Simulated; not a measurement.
## Ni wire along [100], 4 atoms a period: bands by functional and under strain

What gap, if any, does the Ni wire along [100], 4 atoms a period have, and how does it change with the functional and under strain?

Program: an electronic-structure code. Level of theory: DFT PBE, plane waves, PAW; relaxation of a wire's period, in the first sound run; inputs show where later runs differ. Results are calculated unless marked as measured.

## (1) The starting structure

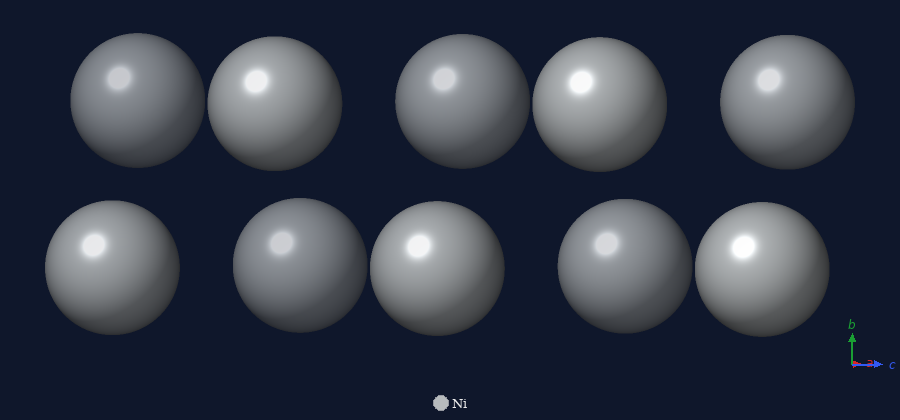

Start, viewed from the side, with the c axis across the page; nickel light grey. 1×1×2 cells are drawn. Some periodic images of atoms are drawn too.

The cell holds 4 atoms: 4 Ni. Cell: a = 8.560 Å, b = 8.560 Å, c = 3.520 Å, α = 90.0°, β = 90.0°, γ = 90.0°. Vacuum lies along a and b. The structure's axis is c.

## (2) Relaxing the period

Band widths follow the bond lengths, so the wire is relaxed first. The atoms and the third cell vector are free; the box across stays fixed as vacuum. Moments are seeded so that a magnetic state can form if it lies lower. A Fermi-Dirac smearing is set since the result may be a metal. The pressure printed is a third of the stress's trace over the whole box, vacuum included; only the stress along the axis is relaxed.

Contents of input.yaml:

```yaml
crystal:
  lattice:
    - [8.56, 0.0, 0.0]
    - [0.0, 8.56, 0.0]
    - [0.0, 0.0, 3.52]
  atoms:
    - { symbol: Ni, position: [0.397196262, 0.397196262, 0.0], spin: 0.8 }
    - { symbol: Ni, position: [0.602803738, 0.602803738, 0.0], spin: 0.8 }
    - { symbol: Ni, position: [0.397196262, 0.602803738, 0.5], spin: 0.8 }
    - { symbol: Ni, position: [0.602803738, 0.397196262, 0.5], spin: 0.8 }
magnetization:
  spin_polarized: true
kpoints:
  mp_grid: { grid: [1, 1, 23] }
scf:
  occupations: { method: fermi_dirac, width: 0.05 }
hamiltonian:
  xc: pbe
relax:
  cell: { fix: [a, b, alpha, beta, gamma] }
  max_steps: 60
```

Run with:

```bash
$ dft run input.yaml --threads 4 --pin off --max-ram 16384MiB --backend cpu --events-out ev --progress --plain --runs-dir out
```

Numbers of over 12 decimals in the logs are rounded to 6 here.

What it wrote:

```text
Engine: dft, x86_64-unknown-linux-gnu
Pseudopotentials: kind: paw
Pseudopotential: Ni, paw, valence charge 18, recommended cutoff 420 eV (normal), Ni.paw
Functional definition: PBE
  parameter kappa = 0.804
  parameter beta = 0.066725
  exchange = pbe_x(kappa = kappa, mu = beta*pi^2/3)
  correlation = pbe_c(beta = beta)
Crystal: 4 atoms, lattice volume = 257.923 Å³
Basis set: ecut = 420 eV, 5035 PW (Γ), exchange–correlation on 120×120×48 points (8 copies of the dense FFT grid, shifted against one another)
Bands: 46, of which v1, the nominal top of the filled ones, is band 36 counted from 1 (35 counted from 0)
Symmetry: 16 space group operations
Space group: P42/mcm (ITA 132), of the structure as read, at distance tolerance 6.4e-5 Å
Magnetic group: BNS 132.447 (UNI 1107), of the structure as read, at distance tolerance 6.4e-5 Å
k-points: 12 of 23
Non-local potential: Ni, projectors of the file, l = 0: 3, l = 1: 2, l = 2: 3, l = 3: 1
PAW form: soft (Blöchl's): semilocal exchange-correlation on the pseudo side does not see the compensation charge
PAW one-centre angular grid: Ni, 590 points (default); XC on 64 Gauss nodes
Initial density: superposition of atomic densities (neutral atoms: chi_scale 0, normalization atom)
Starting moments: Σ|m| = 3.2 μB on 4 of 4 sites
Initial wavefunctions: pseudopotential atomic-orbital guess
Functional: x = pbe(κ = 0.804, μ = 0.219515), c = pbe(β = 0.066725)
SCF iter   1: F=—  HF=-23346.683650 eV  |F-HF|=—  |Δ(HF+E_count)|=         —  Δρ=3.26e-2 (↑3.26e-2 ↓2.20e-2)  dr2=1.06e1  dr2_m=2.20e-1  M=3.468 μB ∫|m|=3.560 μB  β_m=0.30  ethr=3.10e-3  ⟨swp⟩=7.2  Hψ=5075  notcnv=0  defer=8
Mixer restart at iter 1: flushing history
preconditioner: auto → LDOS  [metal: Δε(μ)=0.004 eV  Ē_g=4.924 eV  σ=0.050 eV  W_gap=0.02  n_scr=46 (ndim 8)  ℏωp=14.6 eV  f_vac=0.628  D(μ)=20.03/eV (n_scr^D=244)]
spin=Collinear: LDOS preconditioning applied to the charge; magnetization (m = ρ↑ − ρ↓) channel mixes plain (no charge-response kernel on spin).
SCF iter   2: F=—  HF=-23348.021913 eV  |F-HF|=—  |Δ(HF+E_count)|=    1.34e0  Δρ=2.21e-2 (↑2.21e-2 ↓1.14e-2)  dr2=3.28e0  dr2_m=2.49e-1  M=3.767 μB ∫|m|=3.865 μB  β_m=0.49  ethr=3.10e-3  ⟨swp⟩=3.0  Hψ=2022  notcnv=0  defer=48
SCF iter   3: F=—  HF=-23350.850192 eV  |F-HF|=—  |Δ(HF+E_count)|=    2.83e0  Δρ=6.37e-3 (↑6.37e-3 ↓4.36e-3)  dr2=1.34e-1  dr2_m=4.31e-2  M=3.956 μB ∫|m|=4.127 μB  β_m=0.69  ethr=3.10e-3  ⟨swp⟩=3.5  Hψ=1937  notcnv=0  defer=45
SCF iter   4: F=—  HF=-23351.478748 eV  |F-HF|=—  |Δ(HF+E_count)|=         —  Δρ=2.64e-3 (↑2.43e-3 ↓2.64e-3)  dr2=2.35e-2  dr2_m=1.34e-2  M=3.771 μB ∫|m|=4.010 μB  β_m=0.69  ethr=1.86e-4  ⟨swp⟩=3.5  Hψ=2066  notcnv=0  defer=42
Mixer restart at iter 4: flushing history
SCF iter   5: F=—  HF=-23351.490856 eV  |F-HF|=—  |Δ(HF+E_count)|=   1.21e-2  Δρ=3.18e-3 (↑7.05e-4 ↓3.18e-3)  dr2=2.14e-2  dr2_m=5.11e-3  M=3.736 μB ∫|m|=3.975 μB  β_m=0.79  ethr=3.27e-5  ⟨swp⟩=2.4  Hψ=1826  notcnv=0  defer=42
SCF iter   6: F=—  HF=-23351.502431 eV  |F-HF|=—  |Δ(HF+E_count)|=   1.16e-2  Δρ=2.00e-3 (↑2.00e-3 ↓1.88e-3)  dr2=2.04e-2  dr2_m=2.80e-4  M=3.759 μB ∫|m|=4.001 μB  β_m=0.65  ethr=2.98e-5  ⟨swp⟩=2.0  Hψ=2035  notcnv=0  defer=42
SCF iter   7: F=—  HF=-23351.495400 eV  |F-HF|=—  |Δ(HF+E_count)|=   7.03e-3  Δρ=7.85e-4 (↑1.88e-4 ↓7.85e-4)  dr2=7.05e-4  dr2_m=5.21e-4  M=3.719 μB ∫|m|=3.960 μB  β_m=0.74  ethr=2.84e-5  ⟨swp⟩=2.0  Hψ=1940  notcnv=0  defer=42
SCF iter   8: F=—  HF=-23351.495654 eV  |F-HF|=—  |Δ(HF+E_count)|=   2.54e-4  Δρ=3.42e-4 (↑6.47e-5 ↓3.42e-4)  dr2=1.68e-4  dr2_m=6.62e-5  M=3.722 μB ∫|m|=3.961 μB  β_m=0.87  ethr=9.80e-7  ⟨swp⟩=2.5  Hψ=1867  notcnv=0  defer=42
SCF iter   9: F=—  HF=-23351.495821 eV  |F-HF|=—  |Δ(HF+E_count)|=   1.68e-4  Δρ=1.54e-4 (↑5.48e-5 ↓1.54e-4)  dr2=1.68e-5  dr2_m=1.45e-5  M=3.724 μB ∫|m|=3.962 μB  β_m=0.93  ethr=2.33e-7  ⟨swp⟩=2.0  Hψ=1649  notcnv=0  defer=42
SCF iter  10: F=—  HF=-23351.495849 eV  |F-HF|=—  |Δ(HF+E_count)|=   2.80e-5  Δρ=3.05e-5 (↑1.56e-5 ↓3.05e-5)  dr2=1.59e-6  dr2_m=5.00e-7  M=3.728 μB ∫|m|=3.967 μB  β_m=0.94  ethr=2.34e-8  ⟨swp⟩=2.0  Hψ=2082  notcnv=0  defer=42
SCF iter  11: F=—  HF=-23351.495851 eV  |F-HF|=—  |Δ(HF+E_count)|=   1.54e-6  Δρ=1.14e-5 (↑4.38e-6 ↓1.14e-5)  dr2=2.19e-7  dr2_m=5.51e-8  M=3.728 μB ∫|m|=3.967 μB  β_m=0.97  ethr=2.21e-9  ⟨swp⟩=2.0  Hψ=1962  notcnv=0  defer=42
SCF iter  12: F=—  HF=-23351.495851 eV  |F-HF|=—  |Δ(HF+E_count)|=   4.68e-8  Δρ=3.40e-6 (↑8.60e-7 ↓3.40e-6)  dr2=1.54e-8  dr2_m=7.02e-9  M=3.728 μB ∫|m|=3.967 μB  β_m=0.99  ethr=3.05e-10  ⟨swp⟩=2.1  Hψ=1645  notcnv=0  defer=42
SCF iter  13: F=-23351.495851 eV  HF=-23351.495851 eV  |F-HF|=1.91e-9  |Δ(HF+E_count)|=   3.89e-9  Δρ=1.00e-6 (↑2.68e-7 ↓1.00e-6)  dr2=2.10e-9  dr2_m=4.11e-10  M=3.728 μB ∫|m|=3.967 μB  ethr=2.14e-11  ⟨swp⟩=2.0  Hψ=3236  notcnv=0
SCF 1 converged in 13 iterations: F = -23351.495851 eV  dr2 = 2.10e-9
  greatest PAW one-centre occupation: 1.002 electrons in one spin orbital (limit 2), on the Ni atom at site 1 (counted from 0), in its partial waves of l = 1
relax step   1: F+E_penalty+E_count = -23351.49585096 eV  Δ(F+E_penalty+E_count) = +0.000e0 eV  max|allowed force component| = 1.113e0 eV/Å  Δτ_max = 0.0000 Å  P = -2.982 GPa  Ω = 257.923 Å³  fix = [a, b, alpha, beta, gamma]  reactions: a -2.348, b -2.348 GPa  (13 SCF iters, dr2 threshold 1.00e-7 eV, accepted)
Crystal: 4 atoms, lattice volume = 248.476 Å³
Basis set: ecut = 420 eV, 4875 PW (Γ), exchange–correlation on 120×120×48 points (8 copies of the dense FFT grid, shifted against one another)
Initial density: handed on by an earlier stage of this run
Starting moments: Σ|m| = 3.2 μB on 4 of 4 sites; this step starts from the density that it was given
Initial wavefunctions: those handed on with the density
iter 1 solved again at ethr=1.56e-4 eV; its pass at ethr=3.10e-3 eV (dr2=1.13e-1 eV) is discarded
SCF iter   1: F=—  HF=-23351.928726 eV  |F-HF|=—  |Δ(HF+E_count)|=         —  Δρ=4.89e-3 (↑3.52e-3 ↓4.89e-3)  dr2=1.19e-1  dr2_m=1.11e-2  M=3.711 μB ∫|m|=3.931 μB  β_m=0.30  ethr=1.56e-4  ⟨swp⟩=2.2  Hψ=6036  notcnv=0
preconditioner: auto → LDOS  [metal: Δε(μ)=0.012 eV  Ē_g=4.859 eV  σ=0.050 eV  W_gap=0.06  n_scr=46 (ndim 8)  ℏωp=14.9 eV  f_vac=0.664  D(μ)=11.73/eV (n_scr^D=102)]
spin=Collinear: LDOS preconditioning applied to the charge; magnetization (m = ρ↑ − ρ↓) channel mixes plain (no charge-response kernel on spin).
[...]
relax step   9: F+E_penalty+E_count = -23353.54834541 eV  Δ(F+E_penalty+E_count) = -1.168e-1 eV  max|allowed force component| = 7.769e-3 eV/Å  Δτ_max = 0.0341 Å  P = +0.631 GPa  Ω = 171.000 Å³  energy of the carried Pulay correction = +7.995e-3 eV  fix = [a, b, alpha, beta, gamma]  reactions: a +0.178, b +0.178 GPa  (8 SCF iters, dr2 threshold 4.00e-7 eV, accepted)
relax step  10: F+E_penalty+E_count = -23353.56087382 eV  Δ(F+E_penalty+E_count) = -1.253e-2 eV  max|allowed force component| = 1.962e-2 eV/Å  Δτ_max = 0.0066 Å  P = +0.009 GPa  Ω = 173.924 Å³  energy of the carried Pulay correction = +7.674e-3 eV  fix = [a, b, alpha, beta, gamma]  reactions: a +0.076, b +0.076 GPa  (7 SCF iters, dr2 threshold 4.00e-7 eV, accepted)
relax step  11: F+E_penalty+E_count = -23353.56101947 eV  Δ(F+E_penalty+E_count) = -1.457e-4 eV  max|allowed force component| = 4.090e-3 eV/Å  Δτ_max = 0.0019 Å  P = +0.112 GPa  Ω = 173.799 Å³  energy of the carried Pulay correction = +7.687e-3 eV  fix = [a, b, alpha, beta, gamma]  reactions: a +0.165, b +0.165 GPa  (7 SCF iters, dr2 threshold 3.89e-8 eV, accepted)
Basis set: ecut = 420 eV, 3343 PW (Γ), exchange–correlation on 120×120×32 points (8 copies of the dense FFT grid, shifted against one another)
Initial wavefunctions: pseudopotential atomic-orbital guess (no wavefunctions were taken with the density)
iter 1 solved again at ethr=3.90e-6 eV; its pass at ethr=3.10e-3 eV (dr2=2.81e-3 eV) is discarded
SCF iter   1: F=—  HF=-23353.554250 eV  |F-HF|=—  |Δ(HF+E_count)|=         —  Δρ=6.40e-4 (↑2.60e-4 ↓6.40e-4)  dr2=9.48e-4  dr2_m=6.30e-5  M=3.227 μB ∫|m|=3.585 μB  β_m=0.65  ethr=3.90e-6  ⟨swp⟩=3.0  Hψ=7433  notcnv=0
preconditioner: auto → LDOS  [metal: Δε(μ)=0.054 eV  Ē_g=5.982 eV  σ=0.050 eV  W_gap=0.26  n_scr=12 (ndim 8)  ℏωp=17.8 eV  f_vac=0.617  D(μ)=8.39/eV (n_scr^D=66)]
spin=Collinear: LDOS preconditioning applied to the charge; magnetization (m = ρ↑ − ρ↓) channel mixes plain (no charge-response kernel on spin).
SCF iter   2: F=—  HF=-23353.554224 eV  |F-HF|=—  |Δ(HF+E_count)|=   2.53e-5  Δρ=2.43e-4 (↑2.43e-4 ↓2.28e-4)  dr2=4.12e-4  dr2_m=3.84e-7  M=3.224 μB ∫|m|=3.581 μB  β_m=0.58  ethr=1.32e-6  ⟨swp⟩=1.9  Hψ=1158  notcnv=0
SCF iter   3: F=—  HF=-23353.554190 eV  |F-HF|=—  |Δ(HF+E_count)|=   3.42e-5  Δρ=1.30e-4 (↑8.36e-5 ↓1.30e-4)  dr2=1.72e-5  dr2_m=1.32e-5  M=3.221 μB ∫|m|=3.576 μB  β_m=0.66  ethr=5.72e-7  ⟨swp⟩=1.0  Hψ=1106  notcnv=0
SCF iter   4: F=—  HF=-23353.554216 eV  |F-HF|=—  |Δ(HF+E_count)|=   2.55e-5  Δρ=1.15e-4 (↑1.15e-4 ↓4.07e-5)  dr2=3.96e-5  dr2_m=2.53e-6  M=3.221 μB ∫|m|=3.576 μB  β_m=0.66  ethr=2.38e-8  ⟨swp⟩=2.3  Hψ=2223  notcnv=0
SCF iter   5: F=—  HF=-23353.554211 eV  |F-HF|=—  |Δ(HF+E_count)|=   4.53e-6  Δρ=3.87e-5 (↑1.37e-5 ↓3.87e-5)  dr2=4.91e-6  dr2_m=3.77e-7  M=3.220 μB ∫|m|=3.574 μB  β_m=0.52  ethr=2.38e-8  ⟨swp⟩=2.1  Hψ=1686  notcnv=0
SCF iter   6: F=—  HF=-23353.554209 eV  |F-HF|=—  |Δ(HF+E_count)|=   1.69e-6  Δρ=8.51e-6 (↑5.49e-6 ↓8.51e-6)  dr2=3.26e-8  dr2_m=5.59e-8  M=3.220 μB ∫|m|=3.574 μB  β_m=0.68  ethr=6.81e-9  ⟨swp⟩=2.0  Hψ=1560  notcnv=0
SCF iter   7: F=—  HF=-23353.554210 eV  |F-HF|=—  |Δ(HF+E_count)|=   7.28e-8  Δρ=3.41e-6 (↑3.41e-6 ↓2.37e-6)  dr2=8.54e-8  dr2_m=1.69e-9  M=3.220 μB ∫|m|=3.574 μB  β_m=0.42  ethr=4.53e-11  ⟨swp⟩=3.3  Hψ=2312  notcnv=0
SCF iter   8: F=—  HF=-23353.554210 eV  |F-HF|=—  |Δ(HF+E_count)|=   2.00e-8  Δρ=8.96e-7 (↑5.00e-7 ↓8.96e-7)  dr2=2.33e-9  dr2_m=3.36e-10  M=3.220 μB ∫|m|=3.574 μB  β_m=0.55  ethr=4.53e-11  ⟨swp⟩=2.1  Hψ=1542  notcnv=0
SCF iter   9: F=—  HF=-23353.554210 eV  |F-HF|=—  |Δ(HF+E_count)|=   8.36e-7  Δρ=2.27e-7 (↑2.15e-7 ↓2.27e-7)  dr2=3.56e-10  dr2_m=1.39e-11  M=3.220 μB ∫|m|=3.574 μB  β_m=0.44  ethr=3.23e-12  ⟨swp⟩=3.4  Hψ=2238  notcnv=0
SCF iter  10: F=—  HF=-23353.554210 eV  |F-HF|=—  |Δ(HF+E_count)|=   9.78e-9  Δρ=9.10e-8 (↑6.45e-8 ↓9.10e-8)  dr2=9.05e-12  dr2_m=6.43e-12  M=3.220 μB ∫|m|=3.574 μB  β_m=0.72  ethr=1.00e-12  ⟨swp⟩=2.0  Hψ=1553  notcnv=0
SCF iter  11: F=-23353.554210 eV  HF=-23353.554210 eV  |F-HF|=1.46e-11  |Δ(HF+E_count)|=   5.87e-9  Δρ=5.73e-8 (↑2.01e-8 ↓5.73e-8)  dr2=7.06e-12  dr2_m=6.66e-13  M=3.220 μB ∫|m|=3.574 μB  ethr=1.00e-12  ⟨swp⟩=3.0  Hψ=4436  notcnv=0
SCF 12 converged in 11 iterations: F = -23353.554210 eV  dr2 = 7.06e-12
relax step  12: F+E_penalty+E_count = -23353.55421041 eV  Δ(F+E_penalty+E_count) = +6.809e-3 eV  max|allowed force component| = 5.257e-3 eV/Å  Δτ_max = 0.0000 Å  P = +0.114 GPa  Ω = 173.799 Å³  fix = [a, b, alpha, beta, gamma]  reactions: a +0.169, b +0.169 GPa  stress off target by 2.42e-3 GPa on what of the cell is left free  SCF on the basis re-selected at this cell (its energy is not comparable with the rows above)  (11 SCF iters)
basis re-selected at this cell: Δ(F+E_penalty+E_count) = +6.809e-3 eV, ΔP = +0.002 GPa vs the last step (what re-selecting the basis moved, of the pressure what is left beyond the Pulay correction that the steps carried, after the strain that the cell walked since its last selection, with what the two solves' SCF thresholds leave and, on support functions, any second-order correction that the steps lacked; it is no measure of the basis error at this ecutwfc). The dense FFT grid was sized anew with the basis: this SCF ran on 60×60×16 points, the steps before it on 60×60×24, so part of this shift can come from that change (see relax.cell in the input reference). [rest of the remark cut]
SCF converged after 11 iterations
Magnetization: 3.2201 μB (37.6101 up, 34.3899 down)
Absolute magnetization: 3.5765 μB (∫|ρ↑−ρ↓|, with the PAW one-centre terms)
Spin contamination: 0.0533 ħ² per cell (⟨S²⟩ above its minimum at these occupations)
Per-site moments (μB) at R_I (Å): [(0.830173, 0.974811), (0.830173, 0.974811), (0.830173, 0.974811), (0.830173, 0.974811)]
Free energy (F): -23353.554210 eV
Harris-Foulkes:  -23353.554210 eV  (|F-HF|=1.46e-11)
Internal energy: -23353.486067 eV  (E = F + TS)
E sigma→0 (E₀):  -23353.520139 eV
Entropy (-TS):   -0.068144 eV (-17.036 meV/atom)
Fermi energy:    1.211261 eV
--- Per-component energies (eV) ---
  E_band       = -2332.694384
  E_kinetic    = 1126.466758
  E_local      = -40340.306614  (includes V_loc(G=0)·N_el)
  E_nonlocal   = 2559.924160
  E_hartree    = 18436.985646
  E_xc         = -331.435830
  E_vxc        = -426.548196  (∫ρ·V_xc dr)
  E_paw        = -6532.827233  (= ΣΔE_a)
  E_vpaw       = -2126.204414  (= ΣTr[D̂ρ^β])
  E_aug_tail   = 0.002028  (compensation charges beyond the density's cutoff)
  E_ewald      = 1727.705018
  E_smearing   = -0.068144  (= −TS)
  E_closure    = -0.000000  (closes the sum)
  Σ components = -23353.554210   (vs F -23353.554210, Δ=0.00e0)
--- Forces (eV/Å), atoms counted from 1 ---
  atom   1  Ni    -0.00525723    -0.00525723     0.00000000
  atom   2  Ni     0.00525723     0.00525723     0.00000000
  atom   3  Ni    -0.00525723     0.00525723     0.00000000
  atom   4  Ni     0.00525723    -0.00525723     0.00000000
  max |Σ_I F_I| component: 8.67e-19 eV/Å
--- Stress (GPa, compression-positive) ---
        0.169352       0.000000       0.000000
        0.000000       0.169352       0.000000
        0.000000       0.000000       0.002416
  P = ⅓ Tr σ = 0.1137 GPa (1.137 kbar)
--- Relaxed structure (11 steps of the walk, 11 accepted, 1 SCFs on fresh bases) ---
  F+E_penalty+E_count = -23353.55421041 eV   max|allowed force component| = 5.257e-3 eV/Å   (the final SCF, on the basis selected at the relaxed cell)
  cell:  # Å, volume = 173.7988 Å³
    - [8.56, 0.0, 0.0]
    - [0.0, 8.56, 0.0]
    - [0.0, 0.0, 2.371915]
  atoms:
    - { symbol: Ni, position: [0.380605, 0.380605, 0.0] }
    - { symbol: Ni, position: [0.619395, 0.619395, 0.0] }
    - { symbol: Ni, position: [0.380605, 0.619395, 0.5] }
    - { symbol: Ni, position: [0.619395, 0.380605, 0.5] }
```

The job ended after 45 s (4 threads of Intel Xeon Platinum 8375C at 2.90GHz (Ice Lake), shared host; peak memory 0.8 GiB).

Step by step:

```tsv
step	energy less that of the first step (eV)	largest force component (eV/Å)	pressure (GPa)	volume (Å³)
1	0.0000	1.1128	-2.98	257.92
2	-0.4089	0.5831	-1.70	248.48
3	-0.5510	0.3890	0.69	235.90
4	-0.5920	0.1758	0.07	234.25
5	-0.7869	0.0613	-0.81	221.62
6	-1.1229	0.1348	-1.20	209.04
7	-1.5520	0.1051	-2.02	196.14
8	-1.9357	0.0394	-1.28	183.57
9	-2.0525	0.0078	0.63	171.00
10	-2.0650	0.0196	0.01	173.92
11	-2.0652	0.0041	0.11	173.80
12*	-2.0584	0.0053	0.11	173.80
```

Relaxation steps marked * repeat the geometry before them on a plane-wave basis chosen anew for their cell, so energy and pressure can jump there.

Forces are held to the 16 operations that the run works with; a distortion that breaks them can't arise in this run.

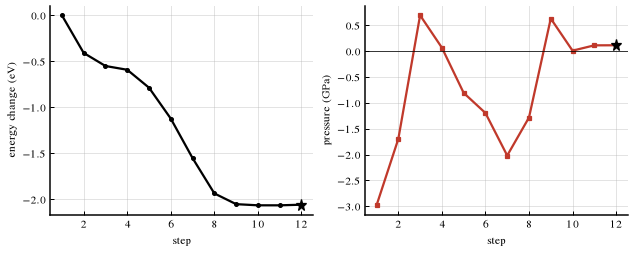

Energy and pressure along the relaxation. Stars mark steps on a basis chosen anew.

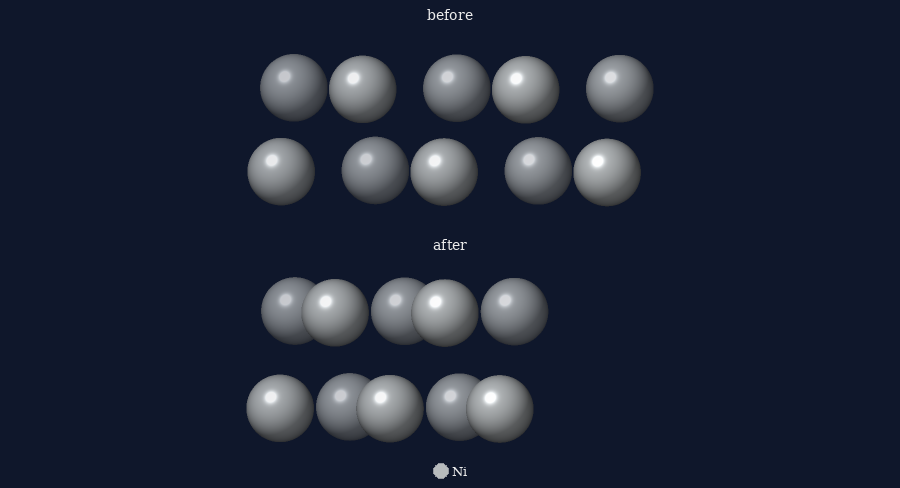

Before and after, at one scale.

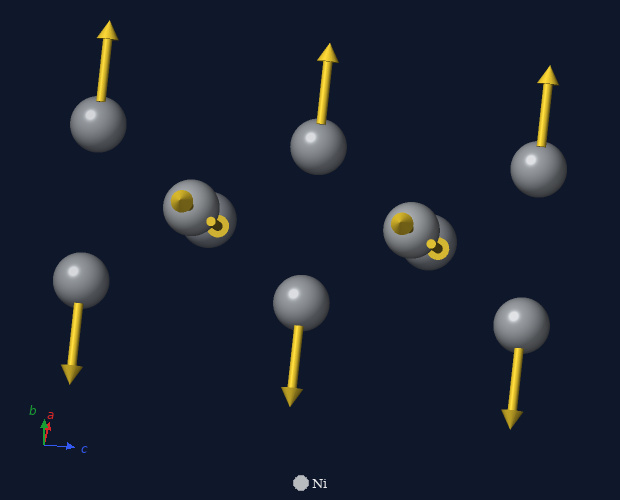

Displacements in the relaxation, exaggerated, measured against the changing cell; the longest in the cell stands for 0.20 Å. 1×1×2 cells are drawn. Some periodic images of atoms are drawn too.

```tsv
cell as run	before	after	change
c (Å)	3.520	2.372	-32.6 %
```

The atoms that moved most (Å, along periodic axes as changes of fractional coordinates times the final cell, across vacuum about the mean position):

```tsv
atom	dx	dy	dz	length
Ni1	-0.142	-0.142	0.000	0.201
Ni2	0.142	0.142	0.000	0.201
Ni3	-0.142	0.142	0.000	0.201
Ni4	0.142	-0.142	0.000	0.201
```

Final coordinates:

```xyz
4
Lattice="8.5600 0.0000 0.0000 0.0000 8.5600 0.0000 0.0000 0.0000 2.3719" Properties=species:S:1:pos:R:3
Ni    3.2580    3.2580    0.0000
Ni    5.3020    5.3020    0.0000
Ni    3.2580    5.3020    1.1860
Ni    5.3020    3.2580    1.1860
```

This step gave:

```
energy at zero smearing    : -23353.5201 eV
total moment               : 3.220 μB
absolute moment            : 3.576 μB
cell length along the wire : 2.372 Å
```

Site moment by atom:

```tsv
atom	site moment (μB)
Ni1	0.830
Ni2	0.830
Ni3	0.830
Ni4	0.830
```

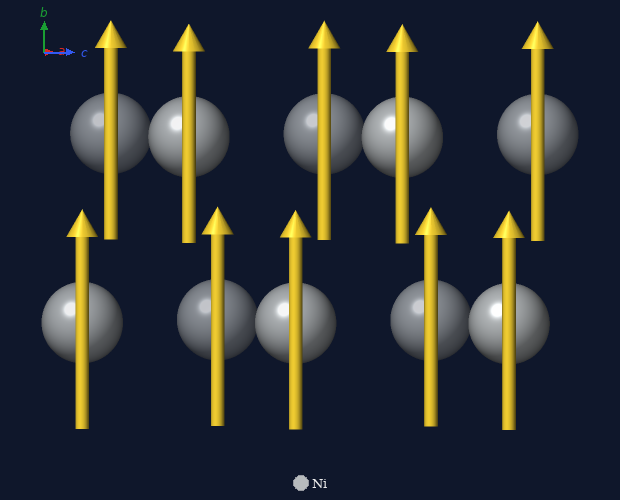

Site moment as arrows, the longest 0.830 μB. Up and down stand for the sign. Arrows give size and sign along the axis of quantisation, drawn up and down the page. 1×1×2 cells are drawn. Some periodic images of atoms are drawn too.

The cell's length comes to 2.372 Å with an absolute moment of 3.58 μB a cell. That is -33 % against the start, more than a small adjustment. 4 contacts a cell pass between under 1.1 and over 1.27 times the sum of covalent radii, so the wire has rearranged from the shape that names it.

[end of part 1 of 3]

[Logs are printed without paths, hosts, clocks, repeated set-up lines and the standing remarks that a program may print on its own settings, such as how far it seeks lower states.]

[Hosts, paths, dates, database ids (printed as entryN), source tags and the programs' standing remarks are cut or masked in the printed files.]
